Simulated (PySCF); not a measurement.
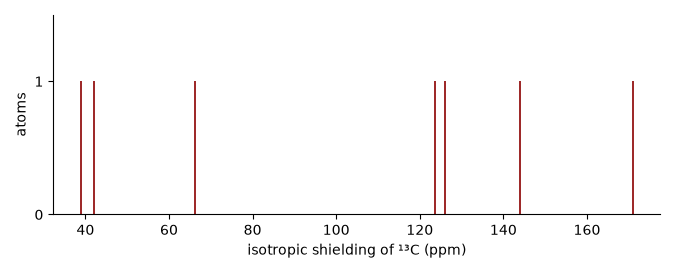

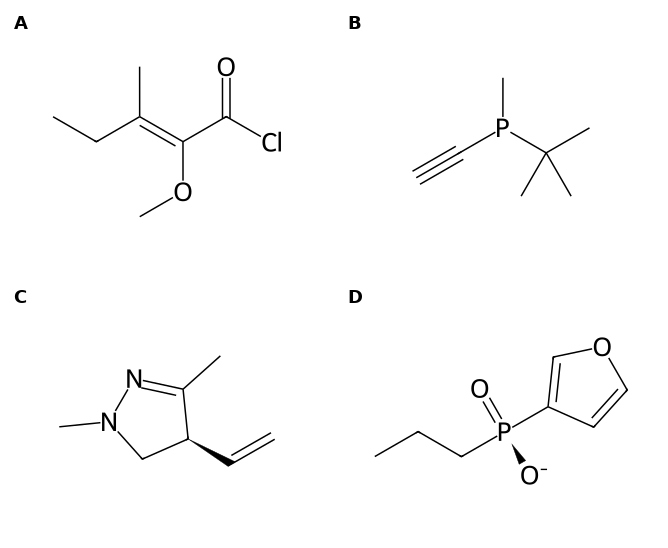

The sticks are computed shieldings of one of the molecules, for one fixed geometry (GFN2-xTB) with near-equal lines merged to their mean. Low shielding means a high chemical shift. Method: GIAO PBE0/pcSseg-1 NMR shielding, non-relativistic, gas phase (PySCF 2.14.0).

Match the spectrum to a structure.

C, `C=C[C@H]1CN(C)N=C1C`. Its 7 C atoms give lines at 38.9, 42.1, 66.3, 123.7, 126.1, 144.1, 170.9 ppm.

The geometry is semi-empirical. Around P such bond lengths and angles can be off by a tenth of an ångström or more and by several degrees, and values that hang on the shape move with them.

Run times: 4 timed runs behind this (PBE0/pcSseg-1 NMR shielding; inputs of 21 atoms) needed 40 to 58 s of wall time each, on one thread of Arm Neoverse V1. The hosts were shared with other jobs.
